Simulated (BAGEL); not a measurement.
**CH5B2O (SMILES BO[B]C) at UHF/STO-3G (density fitting with qzvpp-jkfit)**

Aim: the energy change on altering one bond length of CH5B2O at UHF/STO-3G (density fitting with qzvpp-jkfit), from 2 runs. 

The results are computed with BAGEL 1.2.2.

## Step 1: The structure to begin with

CH5B2O has 9 atoms, charge 0, and is taken as a doublet. SMILES: `BO[B]C`. The coordinates come from a GFN2-xTB relaxation. This is one conformer, not always the lowest.

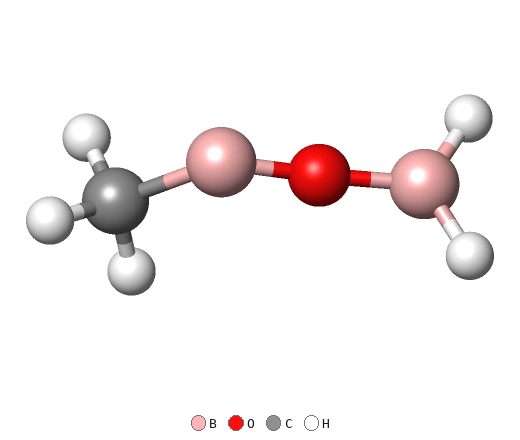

The structure, seen from a chosen angle (boron pink, oxygen red, carbon grey, hydrogen white).

## Step 2: The energy at UHF/STO-3G (density fitting with qzvpp-jkfit)

Input file job.json:

```json
{ "bagel" : [

{
  "title" : "molecule",
  "basis" : "sto-3g",
  "df_basis" : "qzvpp-jkfit",
  "angstrom" : true,
  "geometry" : [
    { "atom" : "B", "xyz" : [      -1.047400,       1.806640,       0.401550 ] },
    { "atom" : "O", "xyz" : [      -0.141750,       0.875440,       0.145530 ] },
    { "atom" : "B", "xyz" : [       0.794030,       0.067660,      -0.090960 ] },
    { "atom" : "C", "xyz" : [       0.813000,      -1.497380,      -0.335900 ] },
    { "atom" : "H", "xyz" : [      -1.533300,       2.386630,      -0.502170 ] },
    { "atom" : "H", "xyz" : [      -1.317960,       2.038590,       1.524910 ] },
    { "atom" : "H", "xyz" : [       1.559710,      -1.819010,      -1.057210 ] },
    { "atom" : "H", "xyz" : [      -0.159550,      -1.847500,      -0.683650 ] },
    { "atom" : "H", "xyz" : [       1.033220,      -2.011070,       0.597910 ] }
  ]
},

{ "title" : "uhf", "nopen" : 1 },

{ "title" : "print", "file" : "orbitals.molden", "orbitals" : true }

]}
```

Launch:

```bash
$ BAGEL_NUM_THREADS=1 BAGEL job.json > job.out
```

What it wrote:

```text
* using 1 threads per process

  ===============================================================
  ===============================================================

  *** Geometry ***

  { "atom" : "B", "xyz" : [     -1.979299,      3.414055,      0.758820 ] },
  { "atom" : "O", "xyz" : [     -0.267869,      1.654342,      0.275012 ] },
  { "atom" : "B", "xyz" : [      1.500499,      0.127859,     -0.171889 ] },
  { "atom" : "C", "xyz" : [      1.536347,     -2.829638,     -0.634759 ] },
  { "atom" : "H", "xyz" : [     -2.897517,      4.510077,     -0.948964 ] },
  { "atom" : "H", "xyz" : [     -2.490583,      3.852377,      2.881662 ] },
  { "atom" : "H", "xyz" : [      2.947425,     -3.437431,     -1.997837 ] },
  { "atom" : "H", "xyz" : [     -0.301506,     -3.491269,     -1.291911 ] },
  { "atom" : "H", "xyz" : [      1.952503,     -3.800372,      1.129886 ] },

  Number of auxiliary basis functions:      392

  Since a DF basis is specified, we compute 2- and 3-index integrals:
    o Being stored without compression. Storage requirement is 0.002 GB

  Number of basis functions:       25
  Number of electrons      :       29

    * METHOD: MOLECULE                             0.16

  *** Open-shell HF ***

  === Nuclear Repulsion ===
    93.2852148473

      * DIIS with orbital gradients will be used.

  === UHF iteration (sto-3g) ===
      0       -162.86251677          0.02661586           0.02
      1       -162.91801480          0.00940968           0.01
      2       -162.92647966          0.00434681           0.01
      3       -162.92811135          0.00173585           0.01
      4       -162.92881710          0.00038368           0.01
      5       -162.92889855          0.00007080           0.02
      6       -162.92890973          0.00002444           0.02
      7       -162.92891273          0.00000994           0.02
      8       -162.92891339          0.00000512           0.01
      9       -162.92891360          0.00000213           0.01
     10       -162.92891361          0.00000127           0.01
     11       -162.92891362          0.00000072           0.01
     12       -162.92891362          0.00000035           0.02
     13       -162.92891362          0.00000012           0.02
     14       -162.92891362          0.00000004           0.02
     15       -162.92891362          0.00000003           0.01
     16       -162.92891362          0.00000002           0.01
     17       -162.92891362          0.00000001           0.01
    * SCF iteration converged.

    * S^2 (UHF) is 0.7610

    * Permanent dipole moment:
           (   -0.061268,     0.104410,     0.005184) a.u.

    * METHOD: UHF                                  0.32

    * METHOD: PRINT                                0.00

  ===============================================================
```

Wall time 0.67 s (1 thread of Intel Xeon Platinum 8375C at 2.90GHz (Ice Lake), shared host); peak memory 0.08 GiB.

## Step 3: The distorted shape, same level

Input file input.json:

```json
{ "bagel" : [

{
  "title" : "molecule",
  "basis" : "sto-3g",
  "df_basis" : "qzvpp-jkfit",
  "angstrom" : true,
  "geometry" : [
    { "atom" : "B", "xyz" : [   -0.464325,    1.110658,    1.486004 ] },
    { "atom" : "O", "xyz" : [    0.441325,    0.179458,    1.229984 ] },
    { "atom" : "B", "xyz" : [    1.377105,   -0.628322,    0.993494 ] },
    { "atom" : "C", "xyz" : [    1.396075,   -2.193362,    0.748554 ] },
    { "atom" : "H", "xyz" : [   -1.533300,    2.386630,   -0.502170 ] },
    { "atom" : "H", "xyz" : [   -0.734885,    1.342608,    2.609364 ] },
    { "atom" : "H", "xyz" : [    2.142785,   -2.514992,    0.027244 ] },
    { "atom" : "H", "xyz" : [    0.423525,   -2.543482,    0.400804 ] },
    { "atom" : "H", "xyz" : [    1.616295,   -2.707052,    1.682364 ] }
  ]
},
{ "title" : "uhf", "nopen" : 1 },
{ "title" : "print", "file" : "orbitals.molden", "orbitals" : true }

]}
```

Launch:

```bash
$ BAGEL_NUM_THREADS=1 BAGEL input.json > input.out
```

What it wrote:

```text
* using 1 threads per process

  ===============================================================
  ===============================================================

  *** Geometry ***

  { "atom" : "B", "xyz" : [     -0.877447,      2.098839,      2.808141 ] },
  { "atom" : "O", "xyz" : [      0.833983,      0.339126,      2.324333 ] },
  { "atom" : "B", "xyz" : [      2.602351,     -1.187356,      1.877432 ] },
  { "atom" : "C", "xyz" : [      2.638199,     -4.144853,      1.414562 ] },
  { "atom" : "H", "xyz" : [     -2.897517,      4.510077,     -0.948964 ] },
  { "atom" : "H", "xyz" : [     -1.388731,      2.537161,      4.930983 ] },
  { "atom" : "H", "xyz" : [      4.049277,     -4.752646,      0.051484 ] },
  { "atom" : "H", "xyz" : [      0.800346,     -4.806484,      0.757410 ] },
  { "atom" : "H", "xyz" : [      3.054355,     -5.115587,      3.179207 ] },

  Number of auxiliary basis functions:      392

  Since a DF basis is specified, we compute 2- and 3-index integrals:
    o Being stored without compression. Storage requirement is 0.002 GB

  Number of basis functions:       25
  Number of electrons      :       29

    * METHOD: MOLECULE                             0.16

  *** Open-shell HF ***

  === Nuclear Repulsion ===
    90.8417443665

      * DIIS with orbital gradients will be used.

  === UHF iteration (sto-3g) ===
      0       -162.34853605          0.03644026           0.02
      1       -161.93499800          0.05849376           0.01
      2       -162.12087178          0.07296385           0.01
      3       -162.33545159          0.03773450           0.01
      4       -162.56153597          0.01567222           0.02
      5       -162.67668147          0.01550210           0.02
      6       -162.73212016          0.01000688           0.02
      7       -162.74102002          0.00705134           0.02
      8       -162.74376805          0.00502637           0.01
      9       -162.74614411          0.00088224           0.01
     10       -162.74635182          0.00025222           0.01
     11       -162.74640591          0.00012484           0.02
     12       -162.74642065          0.00006097           0.02
     13       -162.74642611          0.00002656           0.02
     14       -162.74642699          0.00000846           0.02
     15       -162.74642705          0.00000402           0.01
     16       -162.74642706          0.00000230           0.01
     17       -162.74642706          0.00000116           0.01
     18       -162.74642706          0.00000061           0.02
     19       -162.74642706          0.00000027           0.02
     20       -162.74642706          0.00000012           0.02
     21       -162.74642706          0.00000007           0.02
     22       -162.74642706          0.00000003           0.01
     23       -162.74642706          0.00000001           0.01
    * SCF iteration converged.

    * S^2 (UHF) is 1.7136

    * Permanent dipole moment:
           (   -0.027007,     0.055342,     0.057564) a.u.

    * METHOD: UHF                                  0.42

    * METHOD: PRINT                                0.00

  ===============================================================
```

Wall time 0.75 s (1 thread of Intel Xeon Platinum 8375C at 2.90GHz (Ice Lake), shared host); peak memory 0.08 GiB.

## Step 4: Outcome

Level: UHF/STO-3G (density fitting with qzvpp-jkfit).

| quantity | value |
| --- | --- |
| first shape: total energy | -162.92891 Eh |
| first shape: dipole moment | 0.31 D |
| first shape: ⟨S²⟩ | 0.761 |
| distorted shape: total energy | -162.74643 Eh |
| distorted shape: dipole moment | 0.21 D |
| distorted shape: ⟨S²⟩ | 1.714 |
| energy change with the B1–H5 bond stretched from 1.179 to 2.593 Å | 4.966 eV |

What this shows: With the B1–H5 bond stretched from 1.179 to 2.593 Å the energy rises by 4.97 eV (115 kcal/mol). The first shape isn't relaxed at this level, so the change isn't measured from a minimum. The minimal basis adds a large error of its own. ⟨S²⟩ (distorted shape) is 1.71 where a pure doublet has 0.75: the reference is spin-contaminated.
